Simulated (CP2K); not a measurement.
# MNDOD run of AlH2OF3 (SMILES [OH2]->[Al]([F])([F])[F])

Aim: the vertical electron affinity of AlH2OF3 at MNDOD, from 2 runs. 

The calculation is run with CP2K 2026.2.

1 further run of the same task is left out (set aside as unsound or not needed).

## 1. The structure to begin with

AlH2OF3: 7 atoms, total charge 0, spin state singlet. SMILES: `[OH2]->[Al]([F])([F])[F]`. The shape comes from GFN2-xTB, which is rough for such elements, and wasn't checked as a minimum.

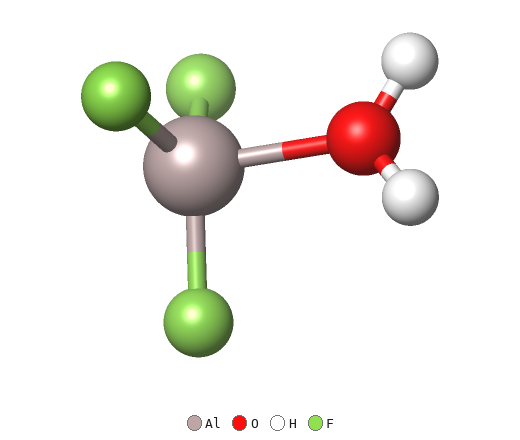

Viewed from a chosen angle; aluminium light grey, oxygen red, hydrogen white, fluorine green.

## 2. The energy at MNDOD

File calc.inp:

```
&FORCE_EVAL
   METHOD QUICKSTEP
   &DFT
      # Quickstep
      &QS
         METHOD MNDOD
         EPS_DEFAULT 1.0E-10
         &SE
            &COULOMB
               CUTOFF [angstrom] 50
               RC_RANGE [angstrom] 0
            &END COULOMB
            &EXCHANGE
               CUTOFF [angstrom] 50
               RC_RANGE [angstrom] 0
            &END EXCHANGE
         &END SE
      &END QS
      &POISSON
         PERIODIC NONE
         POISSON_SOLVER ANALYTIC
      &END POISSON
      &SCF
         SCF_GUESS ATOMIC
         EPS_SCF 1.0E-06
         MAX_SCF 40
         &OT
            MINIMIZER DIIS
            PRECONDITIONER FULL_ALL
         &END OT
         &OUTER_SCF
            EPS_SCF 1.0E-06
            MAX_SCF 10
         &END OUTER_SCF
      &END SCF
      &PRINT
         &MOMENTS
            PERIODIC F
            REFERENCE COM
            MAX_MOMENT 1
         &END MOMENTS
         &MO_CUBES
            NLUMO 5
            NHOMO -1
            WRITE_CUBE F
         &END MO_CUBES
         &HIRSHFELD OFF
         &END HIRSHFELD
      &END PRINT
   &END DFT
   &SUBSYS
      &CELL
         ABC 18.5 18.8 18.8
         PERIODIC NONE
      &END CELL
      &COORD
         Al     0.039960    -0.066170    -0.856230
         O     -0.025510     0.049540     1.030280
         H     -0.728480    -0.337210     1.561010
         H      0.582870     0.572030     1.561450
         F      1.677510    -0.041380    -1.023170
         F     -0.765480     1.309290    -1.272500
         F     -0.780870    -1.486100    -1.000840
      &END COORD
      &TOPOLOGY
         &CENTER_COORDINATES
         &END CENTER_COORDINATES
      &END TOPOLOGY
   &END SUBSYS
&END FORCE_EVAL

&GLOBAL
   PROJECT calc
   RUN_TYPE ENERGY
   PRINT_LEVEL MEDIUM
&END GLOBAL
```

On the command line:

```
$ OMP_NUM_THREADS=1 cp2k.psmp -i calc.inp > calc.out 2>&1
```

Output:

```text
CP2K| version string:                                       CP2K version 2026.2
[...]
 GLOBAL| Method name                                                        CP2K
[...]
 GLOBAL| Run type                                                         ENERGY
[...]
                             - Atoms:                                          7
[...]
                             - Spherical basis functions:                     27
[...]
 Number of electrons:                                                         32
[...]
     1 OT DIIS     0.15E+00    0.0     0.36842046       -62.3709472241 -6.24E+01
[...]
    36 OT DIIS     0.15E+00    0.0     0.00000088       -67.8053818996 -2.48E-11
  *** SCF run converged in    36 steps ***
  Core-core repulsion energy [eV]:                           2318.15308431495123
  Core Hamiltonian energy [eV]:                             -3162.23371985638096
  Two-electron integral energy [eV]:                        -2001.99527773904310
  Electronic energy [eV]:                                   -4163.23135872590228
  Total energy [eV]:                                        -1845.07827441095151
  Atomic reference energy [eV]:                              1830.19804672533746
  Heat of formation [kcal/mol]:                              -343.14622948106194
[...]
 SE_DIPOLE| Moment [Debye]          0.29060137      -0.45836436      -6.14075700
 SE_DIPOLE| Derivative [a.u.]       0.00000000       0.00000000       0.00000000
 *** WARNING in qs_scf_post_se.F:140 :: Printing of MO cube files not ***
 *** implemented for Semi-Empirical method.                           ***
 ENERGY| Total FORCE_EVAL ( QS ) energy [hartree]            -67.805381899619903
[...]
```

It took 1.5 s on 1 thread of Intel Xeon Platinum 8488C (Sapphire Rapids), shared host; peak memory 0.19 GiB.

## 3. The doublet anion

File qs.inp:

```
&GLOBAL
  PROJECT_NAME qs
  RUN_TYPE ENERGY
  PRINT_LEVEL MEDIUM
&END

&FORCE_EVAL
  METHOD Quickstep
  &DFT
    CHARGE -1
    MULTIPLICITY 2
    LSD T
    &QS
      METHOD MNDOD
      EPS_DEFAULT 1.0E-10
      &SE
        &COULOMB
          CUTOFF [angstrom] 50
          RC_RANGE [angstrom] 0
        &END
        &EXCHANGE
          CUTOFF [angstrom] 50
          RC_RANGE [angstrom] 0
        &END
      &END
    &END
    &POISSON
      PERIODIC NONE
      POISSON_SOLVER ANALYTIC
    &END
    &SCF
      SCF_GUESS ATOMIC
      EPS_SCF 1.0E-06
      MAX_SCF 80
      ADDED_MOS 4
      &DIAGONALIZATION
        ALGORITHM STANDARD
      &END
      &MIXING
        METHOD DIRECT_P_MIXING
        ALPHA 0.4
      &END
    &END
    ! extra output
    &PRINT
      &MOMENTS
        PERIODIC F
        REFERENCE COM
        MAX_MOMENT 1
      &END
      &MO ON
        ENERGIES T
        OCCUPATION_NUMBERS T
        NDIGITS 6
        &EACH
          QS_SCF 0
        &END
        ADD_LAST NUMERIC
      &END
      &HIRSHFELD OFF
      &END
    &END
  &END
  &SUBSYS
    &CELL
      ABC 18.5 18.8 18.8
      PERIODIC NONE
    &END
    &COORD
      Al     0.039960    -0.066170    -0.856230
      O     -0.025510     0.049540     1.030280
      H     -0.728480    -0.337210     1.561010
      H      0.582870     0.572030     1.561450
      F      1.677510    -0.041380    -1.023170
      F     -0.765480     1.309290    -1.272500
      F     -0.780870    -1.486100    -1.000840
    &END
    &TOPOLOGY
      &CENTER_COORDINATES
      &END
    &END
  &END
&END
```

On the command line:

```
$ OMP_NUM_THREADS=1 cp2k.psmp -i qs.inp -o qs.out
```

Output:

```text
CP2K| version string:                                       CP2K version 2026.2
[...]
 GLOBAL| Method name                                                        CP2K
[...]
 GLOBAL| Run type                                                         ENERGY
[...]
                             - Atoms:                                          7
[...]
                             - Spherical basis functions:                     27
[...]
 Number of electrons:                                                         17
[...]
     1 P_Mix/Diag. 0.40E+00    0.0     0.29608161       -61.8953842169 -6.19E+01
[...]
    16 DIIS/Diag.  0.38E-06    0.0     0.00000066       -67.7636532671 -1.26E-11
  *** SCF run converged in    16 steps ***
  Core-core repulsion energy [eV]:                           2318.15308431495123
  Core Hamiltonian energy [eV]:                             -3180.55678298319117
  Two-electron integral energy [eV]:                        -1963.07816381069006
  Electronic energy [eV]:                                   -4162.09586488853711
  Total energy [eV]:                                        -1843.94278057358520
  Atomic reference energy [eV]:                              1830.19804672533746
  Heat of formation [kcal/mol]:                              -316.96111745700745
[...]
 SE_DIPOLE| Moment [Debye]         -0.03179424       0.10045958       0.72475164
 SE_DIPOLE| Derivative [a.u.]       0.00000000       0.00000000       0.00000000
 ENERGY| Total FORCE_EVAL ( QS ) energy [hartree]            -67.763653267097865
[...]
```

It took 1.1 s on 1 thread of Intel Xeon Platinum 8488C (Sapphire Rapids), shared host; peak memory 0.19 GiB.

## 4. What came out

At MNDOD:

| quantity | value |
| --- | --- |
| singlet AlH2OF3: total energy | -67.80538 Eh |
| singlet AlH2OF3: dipole moment | 6.16 D |
| singlet AlH2OF3: heat of formation | -343.1 kcal/mol |
| doublet anion: total energy | -67.76365 Eh |
| doublet anion: HOMO energy (highest over α and β) | 0.81 eV |
| doublet anion: LUMO energy (lowest over α and β) | 8.07 eV |
| doublet anion: heat of formation | -317.0 kcal/mol |
| vertical electron affinity (to the doublet anion) | -1.135 eV |

What this shows: The anion lies 1.14 eV (26 kcal/mol) above the neutral: the electron isn't bound at this level. The HOMO (doublet anion) lies at positive energy, 0.81 eV: the electron is unbound at this level or held by a compact basis; values depend on the basis.
